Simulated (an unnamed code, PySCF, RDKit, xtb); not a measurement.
# Isomers of Si3NH9S, a sample narrowed down, part 2 of 2

A sample of isomers of Si3NH9S is drawn. Aim: find which of them has the lowest free energy at 298.15 K, then its properties. The sample is small against all isomers, and the most stable one of this formula need not be in it.

xtb, the unnamed code and PySCF; isolated molecules.

### 11 c824a at CCSD(T)/def2-SVP

input.yaml reads:

```yaml
crystal:
  periodic: [false, false, false]
  atoms:
    - {symbol: "N", position_ang: [-0.082063, -1.073357, 0.521019]}
    - {symbol: S, position_ang: [-0.230401, 0.034527, -2.629541]}
    - {symbol: Si, position_ang: [0.628985, -0.141210, 1.828580]}
    - {symbol: Si, position_ang: [-1.167967, -0.534691, -0.745746]}
    - {symbol: Si, position_ang: [-2.445608, 1.310248, -0.044552]}
    - {symbol: H, position_ang: [2.040478, 0.313730, 1.550952]}
    - {symbol: H, position_ang: [-0.236766, 1.074473, 2.009862]}
    - {symbol: H, position_ang: [0.650367, -0.947658, 3.099337]}
    - {symbol: H, position_ang: [0.348580, -1.989524, 0.345678]}
    - {symbol: H, position_ang: [-2.015755, -1.698925, -1.177807]}
    - {symbol: H, position_ang: [-1.591107, 2.550527, -0.050466]}
    - {symbol: H, position_ang: [-3.054341, 1.140597, 1.322290]}
    - {symbol: H, position_ang: [-3.548635, 1.490360, -1.052871]}
    - {symbol: H, position_ang: [0.322468, 1.175654, -2.128569]}
basis:
  gaussian: {orbitals: def2-SVP}
magnetization: {spin_polarized: false}
correlation: {method: ccsd_t, frozen_orbitals: {Si: 5, S: 5, "N": 1, H: 0}}
```

Launch:

```bash
dft run input.yaml --threads 2 --pin off --max-ram 5220MiB --events-out events.jsonl --progress --plain --runs-dir runs
```

Log (excerpt; [...] marks lines left out):

```text
Warning: RAYON_NUM_THREADS=2 ignored (pool sized by the plan → 2); use --threads N
Functional definition: HF
  name "HF"
[...]
1266 factors; integrals over basis functions are off by at most 1.2e-3 eV
[...]
mean field -36018.26660682 eV, -1323.6468837426 hartree, gradient 2.4e-6 eV, S^2 0.000000; 0 other end points of the search recorded, 0 dependent functions left out
21 core orbitals not correlated: weight in the atoms' cores, before any rotation towards them, 1.000 or more for the frozen orbitals, at most 0.000 for the correlated occupied ones
reference -36018.26660682 eV, -1323.6468837426 hartree; 16, 16 occupied and 94, 94 virtual orbitals, 1266 factors
second order -16.40493559 eV of doubles, -0.00000000 eV of singles
cycle   1  -17.91583345 eV  change    -1.5e0 eV  update   1.1e-1
[...]
cycle   9  -18.62903352 eV  change   -3.9e-6 eV  update   1.6e-5
perturbative correction -0.52640548 eV, -0.0193450447 hartree
Total energy: -36037.42204582 eV, -1324.3508331420 hartree
```

Run time: 14 s. Hardware: 2 threads of Intel Xeon Platinum 8259CL at 2.50GHz (Skylake/Cascade Lake), shared host; peak memory 0.71 GiB.

### 12 Putting it together

Energies in kcal/mol from c762c; G adds the thermal terms to the CCSD(T)/def2-SVP + MP2/def2-TZVPP - MP2/def2-SVP energy. The columns left of the relaxed level are at the tight-binding geometries.

```csv
label,SMILES,spin,GFN2-xTB,HF/STO-3G,r2SCAN-D4/def2-SVP,PBE-D3(BJ)/def2-SVP,HF/def2-SVP,MP2/def2-SVP,CCSD(T)/def2-SVP + MP2/def2-TZVPP - MP2/def2-SVP,G,share at equilibrium,T1
c762c,[SiH3]N([SiH3])[SiH2]S,singlet,0.0,0.0,0.0,0.0,0.0,0.0,0.0,0.0,100.0 %,0.011
c824a,[SiH3]N[Si@@H]([SiH3])S,singlet,24.7,9.1,12.1,7.3,15.8,15.3,14.4,15.1,< 0.1 %,0.012
c887b,[SiH3][SiH2]N[SiH2]S,singlet,25.2,8.8,13.2,8.4,15.1,16.3,15.1,16.1,< 0.1 %,0.012
```

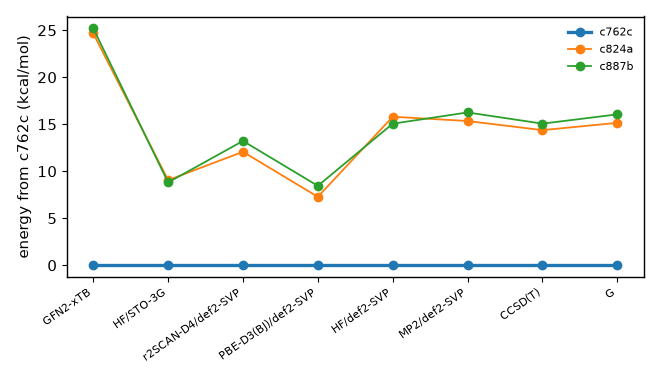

The finalists at each level, measured from c762c.

Lowest found: c762c, `[SiH3]N([SiH3])[SiH2]S`, a singlet. Bond lengths: N1–Si3 1.770 Å, N1–Si4 1.774 Å, N1–Si5 1.759 Å, S2–Si5 2.163 Å, Si3–H6 1.506 Å, Si3–H7 1.505 Å, Si3–H8 1.504 Å, Si4–H9 1.503 Å, Si4–H10 1.504 Å, Si4–H11 1.505 Å, Si5–H12 1.504 Å, Si5–H13 1.501 Å, S2–H14 1.364 Å. Some angles: Si3–N1–Si4 121.0°, Si3–N1–Si5 119.8°, Si4–N1–Si5 118.8°, N1–Si5–S2 112.2°, N1–Si3–H6 111.1°, N1–Si3–H7 111.9°, N1–Si3–H8 107.4°, N1–Si4–H9 107.9°, N1–Si4–H10 109.3°, N1–Si4–H11 112.4°.

```xyz
14

N    -0.8786   -0.3361   -1.1105
S     1.9694   -0.4287    0.4771
Si   -2.3839   -1.2095   -0.7881
Si   -0.1298   -0.3702   -2.7188
Si   -0.0036    0.4178    0.2158
H    -2.1880   -2.2522    0.2815
H    -3.4836   -0.2844   -0.3412
H    -2.7937   -1.8877   -2.0661
H     0.8822    0.7388   -2.7803
H    -1.1884   -0.1497   -3.7639
H     0.5534   -1.6801   -3.0062
H    -0.8621    0.2424    1.4385
H     0.2837    1.8697   -0.0319
H     1.4991   -1.6834    0.7301
```

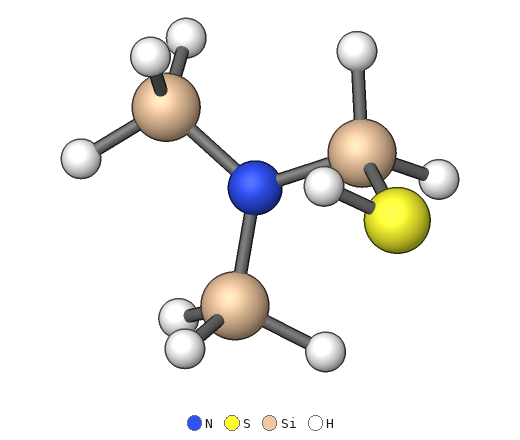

The lowest structure found, seen from a chosen angle (nitrogen blue, sulfur yellow, silicon light orange, hydrogen white).

### 13 Density, orbitals and dipole (PBE0/def2-SVPD)

input.yaml reads:

```yaml
crystal:
  periodic: [false, false, false]
  atoms:
    - {symbol: "N", position_ang: [-0.878613, -0.336121, -1.110528]}
    - {symbol: S, position_ang: [1.969389, -0.428726, 0.477102]}
    - {symbol: Si, position_ang: [-2.383941, -1.209538, -0.788057]}
    - {symbol: Si, position_ang: [-0.129756, -0.370191, -2.718750]}
    - {symbol: Si, position_ang: [-0.003554, 0.417845, 0.215809]}
    - {symbol: H, position_ang: [-2.187954, -2.252151, 0.281498]}
    - {symbol: H, position_ang: [-3.483606, -0.284370, -0.341161]}
    - {symbol: H, position_ang: [-2.793657, -1.887659, -2.066084]}
    - {symbol: H, position_ang: [0.882218, 0.738779, -2.780300]}
    - {symbol: H, position_ang: [-1.188424, -0.149682, -3.763892]}
    - {symbol: H, position_ang: [0.553449, -1.680121, -3.006207]}
    - {symbol: H, position_ang: [-0.862114, 0.242426, 1.438454]}
    - {symbol: H, position_ang: [0.283739, 1.869723, -0.031879]}
    - {symbol: H, position_ang: [1.499114, -1.683394, 0.730118]}
basis:
  gaussian:
    orbitals: def2-SVPD
magnetization:
  spin_polarized: false
hamiltonian:
  xc: pbe0
output: {forces: true, orbitals: {seedname: orbitals}}
```

Launch:

```bash
dft run input.yaml --threads 2 --pin off --max-ram 5220MiB --events-out events.jsonl --progress --plain --runs-dir runs
```

Log (excerpt; [...] marks lines left out):

```text
Warning: RAYON_NUM_THREADS=2 ignored (pool sized by the plan → 2); use --threads N
Functional definition: PBE0
  name "PBE0"
[...]
1842 factors; integrals over basis functions are off by at most 9.8e-4 eV
[...]
mean field -36079.85610368 eV, -1325.9102560053 hartree, gradient 7.8e-5 eV, S^2 0.000000; 0 other end points of the search recorded, 0 dependent functions left out
[...]
reference -36079.85615480 eV, -1325.9102578839 hartree; 37, 37 occupied and 154, 154 virtual orbitals, 1842 factors
Total energy: -36079.85615480 eV, -1325.9102578839 hartree
Atom 0 at    -0.878613    -0.336121    -1.110528 Å, force     0.078620    -0.004330     0.055316 eV/Å
Atom 1 at     1.969389    -0.428726     0.477102 Å, force    -0.251028    -0.222549     0.072634 eV/Å
Atom 2 at    -2.383941    -1.209538    -0.788057 Å, force     0.029641    -0.000081    -0.042792 eV/Å
Atom 3 at    -0.129756    -0.370191    -2.718750 Å, force    -0.049683     0.020533     0.005911 eV/Å
Atom 4 at    -0.003554     0.417845     0.215809 Å, force    -0.182989     0.013395    -0.107651 eV/Å
Atom 5 at    -2.187954    -2.252151     0.281498 Å, force    -0.008849     0.157879    -0.140072 eV/Å
Atom 6 at    -3.483606    -0.284370    -0.341161 Å, force     0.174276    -0.107513    -0.058715 eV/Å
Atom 7 at    -2.793657    -1.887659    -2.066084 Å, force     0.055876     0.089208     0.163764 eV/Å
Atom 8 at     0.882218     0.738779    -2.780300 Å, force    -0.127036    -0.143993     0.021341 eV/Å
Atom 9 at    -1.188424    -0.149682    -3.763892 Å, force     0.131916    -0.029000     0.145224 eV/Å
Atom 10 at     0.553449    -1.680121    -3.006207 Å, force    -0.107300     0.174015     0.065586 eV/Å
Atom 11 at    -0.862114     0.242426     1.438454 Å, force     0.159693     0.008034    -0.149720 eV/Å
Atom 12 at     0.283739     1.869723    -0.031879 Å, force    -0.041804    -0.197228     0.012913 eV/Å
Atom 13 at     1.499114    -1.683394     0.730118 Å, force     0.138667     0.241630    -0.043740 eV/Å
Dipole moment:    -0.208566    -0.089954    -0.017189 e Å
```

Run time: 11 s. Hardware: 2 threads of Intel Xeon Platinum 8259CL at 2.50GHz (Skylake/Cascade Lake), shared host; peak memory 0.65 GiB.

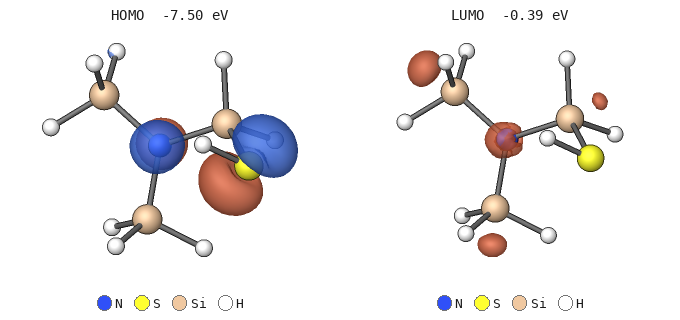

Frontier orbitals of this run, surfaces at ±0.2 Å^-3/2.

### 14 Electronic excitations (TD-PBE0/def2-SVPD)

An in-house driver calls PySCF's response routines at TD-PBE0/def2-SVPD; it has no typed input.

Log:

```text
coarse grid: 13144 points
cycle   1  E = -1325.7205311443  dE = -4.864e-02  |g| = 4.348e-01  |ddm| = 4.225e+00
cycle   2  E = -1325.6692114981  dE =  5.132e-02  |g| = 6.368e-01  |ddm| = 1.289e+00
cycle   3  E = -1325.7627174402  dE = -9.351e-02  |g| = 8.792e-02  |ddm| = 7.516e-01
cycle   4  E = -1325.7646565230  dE = -1.939e-03  |g| = 2.834e-02  |ddm| = 1.677e-01
cycle   5  E = -1325.7649220095  dE = -2.655e-04  |g| = 4.371e-03  |ddm| = 5.512e-02
cycle   6  E = -1325.7649280406  dE = -6.031e-06  |g| = 1.036e-03  |ddm| = 9.875e-03
final grid: 106864 points
cycle   7  E = -1325.9103606895  dE = -7.797e-06  |g| = 6.064e-03  |ddm| = 5.468e-02
cycle   8  E = -1325.9103460117  dE =  1.468e-05  |g| = 9.883e-03  |ddm| = 2.022e-02
cycle   9  E = -1325.9103699685  dE = -2.396e-05  |g| = 9.416e-04  |ddm| = 1.187e-02
cycle  10  E = -1325.9103702070  dE = -2.386e-07  |g| = 8.377e-05  |ddm| = 1.503e-03
cycle  11  E = -1325.9103702091  dE = -2.086e-09  |g| = 3.727e-05  |ddm| = 2.318e-04
cycle  12  E = -1325.9103702096  dE = -5.086e-10  |g| = 6.875e-06  |ddm| = 7.395e-05
converged SCF energy = -1325.9103702096

Static polarisability (au): isotropic 110.338, principal 98.143 109.511 123.359

Singlet excitations
state   eV       nm        f      main configurations
  1   5.8995    210.2   0.01643   H->L 0.83, H-1->L 0.08
  2   6.1010    203.2   0.00725   H->L+1 0.41, H-1->L 0.22, H->L+2 0.19
  3   6.3014    196.8   0.03450   H->L+2 0.49, H->L+1 0.42
  4   6.4478    192.3   0.02124   H-1->L 0.64, H->L 0.12
  5   6.6963    185.2   0.02305   H-1->L+1 0.85
  6   6.8550    180.9   0.05489   H-1->L+2 0.74, H->L+2 0.14
  7   6.9573    178.2   0.03271   H->L+3 0.80
  8   7.2418    171.2   0.00256   H->L+5 0.43, H->L+4 0.18, H->L+7 0.17

Triplet excitations (Tamm-Dancoff, eV): 5.5835 5.6560 5.9350
```

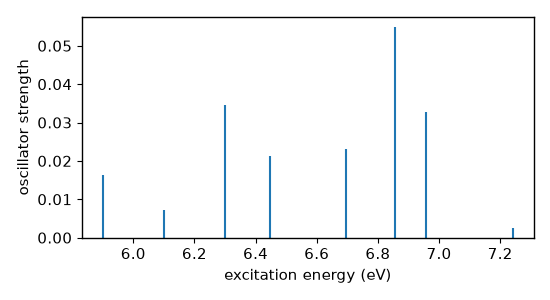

Vertical excitations as sticks.

The roots found:

```csv
excited state,energy (eV),strength
1,5.899,0.0164
2,6.101,0.0073
3,6.301,0.0345
4,6.448,0.0212
5,6.696,0.0231
6,6.855,0.0549
7,6.957,0.0327
8,7.242,0.0026
```

### 15 NMR shieldings (GIAO PBE0/pcSseg-1)

An in-house driver calls PySCF's response routines at GIAO PBE0/pcSseg-1; it has no typed input.

Log:

```text
coarse grid: 13144 points
cycle   1  E = -1326.2059308084  dE = -2.603e-02  |g| = 4.601e-01  |ddm| = 3.362e+00
cycle   2  E = -1326.1566403607  dE =  4.929e-02  |g| = 6.588e-01  |ddm| = 9.362e-01
cycle   3  E = -1326.2510894004  dE = -9.445e-02  |g| = 9.277e-02  |ddm| = 6.022e-01
cycle   4  E = -1326.2531306233  dE = -2.041e-03  |g| = 2.719e-02  |ddm| = 1.356e-01
cycle   5  E = -1326.2533226707  dE = -1.920e-04  |g| = 4.886e-03  |ddm| = 3.960e-02
cycle   6  E = -1326.2533275603  dE = -4.890e-06  |g| = 1.188e-03  |ddm| = 7.624e-03
final grid: 106864 points
cycle   7  E = -1326.2806998049  dE = -9.689e-06  |g| = 5.660e-03  |ddm| = 1.691e-02
cycle   8  E = -1326.2806888323  dE =  1.097e-05  |g| = 8.921e-03  |ddm| = 1.304e-02
cycle   9  E = -1326.2807065998  dE = -1.777e-05  |g| = 8.671e-04  |ddm| = 8.074e-03
cycle  10  E = -1326.2807067537  dE = -1.539e-07  |g| = 1.331e-04  |ddm| = 9.969e-04
cycle  11  E = -1326.2807067580  dE = -4.324e-09  |g| = 2.572e-05  |ddm| = 1.957e-04
cycle  12  E = -1326.2807067582  dE = -1.914e-10  |g| = 1.041e-05  |ddm| = 4.887e-05
converged SCF energy = -1326.2807067582

GIAO shielding tensors (ppm)
atom      isotropic    diamagn.    paramagn.     s11        s22        s33       span
  0 N      259.540     332.742     -73.202    227.778    262.021    288.821     61.043
  1 S      679.509    1059.010    -379.501    563.188    676.981    798.358    235.170
  2 Si     395.929     878.680    -482.750    361.552    363.195    463.041    101.489
  3 Si     394.459     878.579    -484.120    362.624    362.997    457.757     95.134
  4 Si     364.980     881.014    -516.034    297.882    370.770    426.289    128.407
  5 H       26.435      28.774      -2.339     22.703     25.140     31.461      8.758
  6 H       26.443      28.048      -1.605     22.801     24.378     32.150      9.350
  7 H       26.436      27.697      -1.262     22.941     25.228     31.138      8.197
  8 H       26.274      28.413      -2.139     22.751     25.353     30.718      7.967
  9 H       26.470      27.781      -1.311     23.015     24.709     31.685      8.670
 10 H       26.466      28.313      -1.847     23.019     24.557     31.820      8.801
 11 H       25.764      30.788      -5.024     21.317     25.356     30.618      9.301
 12 H       25.932      29.981      -4.048     21.787     24.536     31.473      9.686
 13 H       30.177      31.262      -1.085     22.965     27.747     39.818     16.853
```

Isotropic shieldings, averaged over atoms that the bond graph makes equivalent (absolute, not shifts):

```csv
atoms,shielding (ppm)
N1,259.5
S2,679.5
"Si3, Si4",395.2
Si5,365.0
"H6, H7, H8, H9, H10, H11",26.42
"H12, H13",25.85
H14,30.18
```

### 16 The cation at the same geometry (PBE0/def2-SVPD)

input.yaml: that of step 13 with these lines changed.

```diff
@@ -18,8 +18,5 @@
 basis:
-  gaussian:
-    orbitals: def2-SVPD
-magnetization:
-  spin_polarized: false
-hamiltonian:
-  xc: pbe0
-output: {forces: true, orbitals: {seedname: orbitals}}
+  gaussian: {orbitals: def2-SVPD}
+total_charge: 1
+hamiltonian: {xc: {name: PBE0}}
+magnetization: {spin_polarized: true, initial_magnetization: 1}
```

Launch:

```bash
dft run input.yaml --threads 2 --pin off --max-ram 5220MiB --events-out events.jsonl --progress --plain --runs-dir runs
```

Log:

```text
Warning: RAYON_NUM_THREADS=2 ignored (pool sized by the plan → 2); use --threads N
[... 2 set-up lines as earlier in the session ...]
  parameter a = 0.25
  parameter kappa = 0.804
  parameter beta = 0.06672455060314922
  exchange = (1 - a)*pbe_x(kappa = kappa, mu = beta*pi^2/3) + a*exact_x
  correlation = pbe_c(beta = beta)
1761 factors; their error is unknown
mean field evaluation 1: about -36059.4820 eV, gradient 4.9e1 eV
mean field evaluation 2: about -35988.7506 eV, gradient 1.0e2 eV
mean field evaluation 4: about -36067.5025 eV, gradient 1.9e1 eV
mean field evaluation 8: about -36070.4038 eV, gradient 8.3e-1 eV
mean field evaluation 16: about -36070.6892 eV, gradient 9.5e-3 eV
mean field -36070.68918545 eV, -1325.5733779740 hartree, gradient 3.4e-5 eV, S^2 0.759966; 2 other end points of the search recorded, 0 dependent functions left out
reference -36070.68923972 eV, -1325.5733799684 hartree; 37, 36 occupied and 154, 155 virtual orbitals, 1761 factors
Total energy: -36070.68923972 eV, -1325.5733799684 hartree
```

Run time: 17 s. Hardware: 2 threads of Intel Xeon Platinum 8259CL at 2.50GHz (Skylake/Cascade Lake), shared host; peak memory 0.9 GiB.

Difference from the parent: 9.17 eV.

### 17 The anion at the same geometry (PBE0/def2-SVPD)

input.yaml reads:

```yaml
crystal:
  periodic: [false, false, false]
  atoms:
    - symbol: "N"
      position_ang: [-0.878613, -0.336121, -1.110528]
    - symbol: S
      position_ang: [1.969389, -0.428726, 0.477102]
    - symbol: Si
      position_ang: [-2.383941, -1.209538, -0.788057]
    - symbol: Si
      position_ang: [-0.129756, -0.370191, -2.718750]
    - symbol: Si
      position_ang: [-0.003554, 0.417845, 0.215809]
    - symbol: H
      position_ang: [-2.187954, -2.252151, 0.281498]
    - symbol: H
      position_ang: [-3.483606, -0.284370, -0.341161]
    - symbol: H
      position_ang: [-2.793657, -1.887659, -2.066084]
    - symbol: H
      position_ang: [0.882218, 0.738779, -2.780300]
    - symbol: H
      position_ang: [-1.188424, -0.149682, -3.763892]
    - symbol: H
      position_ang: [0.553449, -1.680121, -3.006207]
    - symbol: H
      position_ang: [-0.862114, 0.242426, 1.438454]
    - symbol: H
      position_ang: [0.283739, 1.869723, -0.031879]
    - symbol: H
      position_ang: [1.499114, -1.683394, 0.730118]
basis:
  gaussian:
    orbitals: def2-SVPD
total_charge: -1
magnetization:
  spin_polarized: true
  initial_magnetization: 1
hamiltonian:
  xc: pbe0
scf:
  lower_state_search: off
```

Launch:

```bash
dft run input.yaml --threads 2 --pin off --max-ram 5220MiB --events-out events.jsonl --progress --plain --runs-dir runs
```

Log (excerpt; [...] marks lines left out):

```text
Warning: RAYON_NUM_THREADS=2 ignored (pool sized by the plan → 2); use --threads N
[... 2 set-up lines as earlier in the session ...]
[...]
1761 factors; their error is unknown
[...]
mean field -36078.93684126 eV, -1325.8764737344 hartree, gradient 7.5e-6 eV, S^2 0.752013; 0 other end points of the search recorded, 0 dependent functions left out
reference -36078.93689264 eV, -1325.8764756226 hartree; 38, 37 occupied and 153, 154 virtual orbitals, 1761 factors
Total energy: -36078.93689264 eV, -1325.8764756226 hartree
Checks for a lower state left out: stability, starts, cluster_reference, orbital_swaps, neighbouring_geometries, increment
```

Wall time 14 s (2 threads of Intel Xeon Platinum 8259CL at 2.50GHz (Skylake/Cascade Lake), shared host); peak memory 0.79 GiB.

Parent less the species with the added electron: -0.92 eV. The extra electron isn't bound at this geometry, so the number measures the basis, not the molecule.

### 18 The triplet at the same geometry (PBE0/def2-SVPD)

input.yaml reads:

```yaml
crystal:
  periodic: [false, false, false]
  atoms:
    - {symbol: N, position_ang: [-0.878613, -0.336121, -1.110528]}
    - {symbol: S, position_ang: [1.969389, -0.428726, 0.477102]}
    - {symbol: Si, position_ang: [-2.383941, -1.209538, -0.788057]}
    - {symbol: Si, position_ang: [-0.129756, -0.370191, -2.718750]}
    - {symbol: Si, position_ang: [-0.003554, 0.417845, 0.215809]}
    - {symbol: H, position_ang: [-2.187954, -2.252151, 0.281498]}
    - {symbol: H, position_ang: [-3.483606, -0.284370, -0.341161]}
    - {symbol: H, position_ang: [-2.793657, -1.887659, -2.066084]}
    - {symbol: H, position_ang: [0.882218, 0.738779, -2.780300]}
    - {symbol: H, position_ang: [-1.188424, -0.149682, -3.763892]}
    - {symbol: H, position_ang: [0.553449, -1.680121, -3.006207]}
    - {symbol: H, position_ang: [-0.862114, 0.242426, 1.438454]}
    - {symbol: H, position_ang: [0.283739, 1.869723, -0.031879]}
    - {symbol: H, position_ang: [1.499114, -1.683394, 0.730118]}
basis:
  gaussian:
    orbitals: def2-SVPD
hamiltonian:
  xc: {name: PBE0}
magnetization:
  spin_polarized: true
  initial_magnetization: 2
```

Launch:

```bash
dft run input.yaml --threads 2 --pin off --max-ram 5220MiB --events-out events.jsonl --progress --plain --runs-dir runs
```

Log (excerpt; [...] marks lines left out):

```text
Warning: RAYON_NUM_THREADS=2 ignored (pool sized by the plan → 2); use --threads N
[... 7 set-up lines as earlier in the session ...]
1761 factors; their error is unknown
mean field evaluation 1: about -36065.7289 eV, gradient 3.9e1 eV
mean field evaluation 2: about -36007.3341 eV, gradient 1.0e2 eV
mean field evaluation 4: about -36067.1709 eV, gradient 2.7e1 eV
mean field evaluation 8: about -36073.8148 eV, gradient 3.2e0 eV
mean field evaluation 16: about -36073.9895 eV, gradient 7.3e-2 eV
mean field evaluation 32: about -36074.2693 eV, gradient 5.5e-5 eV
mean field evaluation 64: about -36074.2158 eV, gradient 7.7e-6 eV
mean field -36074.26927948 eV, -1325.7049440030 hartree, gradient 1.4e-5 eV, S^2 2.008351; 8 other end points of the search recorded, 0 dependent functions left out
reference -36074.26933380 eV, -1325.7049459992 hartree; 38, 36 occupied and 153, 155 virtual orbitals, 1761 factors
Total energy: -36074.26933380 eV, -1325.7049459992 hartree
```

Wall time 49 s (2 threads of Intel Xeon Platinum 8259CL at 2.50GHz (Skylake/Cascade Lake), shared host); peak memory 0.98 GiB.

It lies 5.59 eV above the singlet.

### 19 Results

What follows sums up all 2 parts.

| quantity | value |
| --- | --- |
| lowest structure found | [SiH3]N([SiH3])[SiH2]S, singlet |
| next finalist | [SiH3]N[Si@@H]([SiH3])S, singlet, 15.1 kcal/mol higher in G |
| share at equilibrium, among the finalists | 100.0 % |
| funnel | 15 starts, 13 minima at GFN2-xTB, 8 screening runs, 3 relaxed, 3 ranked |
| dipole moment (PBE0/def2-SVPD) | 1.09 D |
| HOMO energy (PBE0/def2-SVPD) | -7.50 eV |
| LUMO energy (PBE0/def2-SVPD) | -0.39 eV |
| HOMO–LUMO gap (PBE0/def2-SVPD) | 7.11 eV |
| lowest excitation (TD-PBE0/def2-SVPD) | 5.90 eV (f = 0.016) |
| strongest of the states computed, same level | 6.86 eV (f = 0.055) |
| lowest triplet excitation, same level, Tamm-Dancoff | 5.58 eV |
| vertical ionisation energy | 9.17 eV |
| vertical electron affinity | -0.92 eV (unbound: the value depends on the basis) |
| vertical triplet less singlet | +5.59 eV |

**Reading.** The search ends on `[SiH3]N([SiH3])[SiH2]S`. Among the finalists first place is clear (15.1 kcal/mol); structures outside the list aren't covered. GFN2-xTB, HF/STO-3G, r2SCAN-D4/def2-SVP, PBE-D3(BJ)/def2-SVP, HF/def2-SVP and MP2/def2-SVP already put its bonding pattern lowest among the structures in one piece. 4 minima inside the window were never screened. The search is not exhaustive (a finite list of starts, one conformer a finalist), so a lower isomer can't be ruled out. Only 4 drawn patterns were tried, so whole families of isomers are missing, and the result ranks this sample alone.
